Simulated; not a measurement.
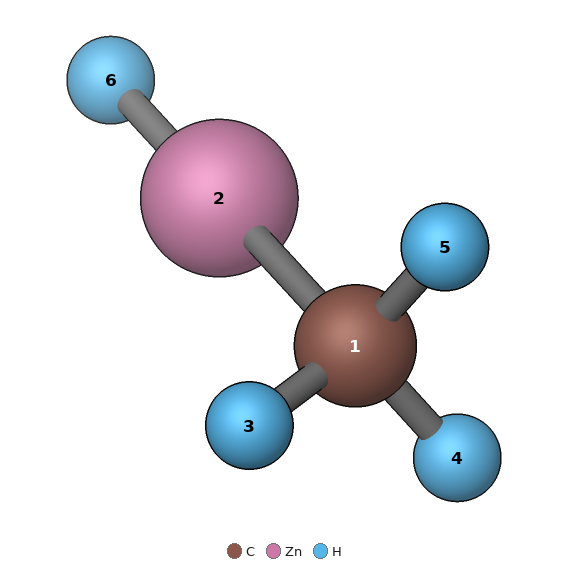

Computed geometry: PBE-D4/def2-SVP optimisation. No frequency run is at hand to confirm it as a minimum.

What is the geometry at C1?

Answer. C1 has 4 neighbours (Zn2 at 1.94, H3 at 1.11, H4 at 1.11, H5 at 1.11 Å); the arrangement is tetrahedral.

What is the geometry at Zn2?

Answer. Zn2 has 2 neighbours (C1 at 1.94, H6 at 1.55 Å); the arrangement is linear.

The run behind this (6 atoms in its input) took 4 s (wall time) on 4 threads of Arm Neoverse V2. The host was shared, and the program was a development build.
